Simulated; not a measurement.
# Abstraction of H: C3H4 + C2H5Te → C3H3 + C2H6Te

Gas-phase species: C3H4 (propyne) `C#CC`, singlet; C2H5Te `CC[Te]`, doublet; C3H3 (propargyl radical) `[CH]=C=C`, doublet; C2H6Te `CC[TeH]`, singlet. A radical takes H: the energy is the difference in strength between the C–H bond broken and the Te–H bond made.

Shapes, held fixed at every level: PBE0-D4/def2-TZVP. Flexible molecules stand in one conformer, not always the lowest. Programs: an electronic-structure code. The zero-point and thermal change to 298 K, harmonic and unscaled (PBE0-D4/def2-TZVP), is -16.3 kJ/mol.

```tsv
level	kind	ΔH(298 K) (kJ/mol)	core time (sum over the molecules)
HF/def2-TZVPP	Hartree–Fock	+80.6	–
B3LYP-D4/def2-TZVPP	global hybrid	+76.9	85 s
BHLYP-D4/def2-TZVPP	global hybrid	+84.3	57 s
PBE0-D4/def2-TZVPP	global hybrid	+79.9	50 s
r2SCAN0-D4/def2-TZVPP	global hybrid	+74.4	1.8 min
wB97M-V/def2-TZVPP	range-separated hybrid	+95.1	3.4 min
B2PLYP/def2-TZVPP	double hybrid	+89.6	81 s
```

B2PLYP/def2-TZVPP gives ΔH(298 K) = +89.6 kJ/mol; the levels span +74.4 to +95.1. The median of the levels is +80.6. No measured value is set beside it here. Spin contamination: C3H3 (⟨S²⟩ up to 0.96). Open shells run unrestricted. For atoms past krypton def2 sets carry core potentials with scalar relativity. Outer-core shells of Te are correlated, in sets that cover them unevenly. Core time is wall time times threads, on shared x86 and Arm servers, and rough.

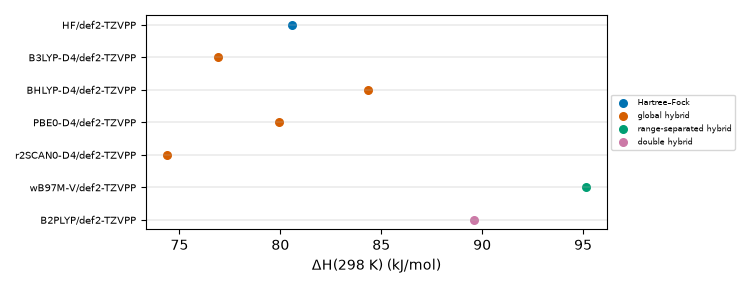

The values of the table, level by level.

Timing: 32 timed runs behind this (inputs of 6 to 9 atoms) needed 0.75 s to 3.6 min of wall time each (median 6 s), on 2 to 4 threads of Arm Neoverse V1 or Arm Neoverse V2 (where recorded). Among them: PBE0-D4/def2-TZVPP single point (4 runs), 0.75 to 9.5 s each; PBE0-D4/def2-TZVP vibrational analysis (4 runs), 18 s to 2 min each. The times give a sense of scale, and aren't a controlled comparison. Some hosts were shared with other jobs. The program was a development build.
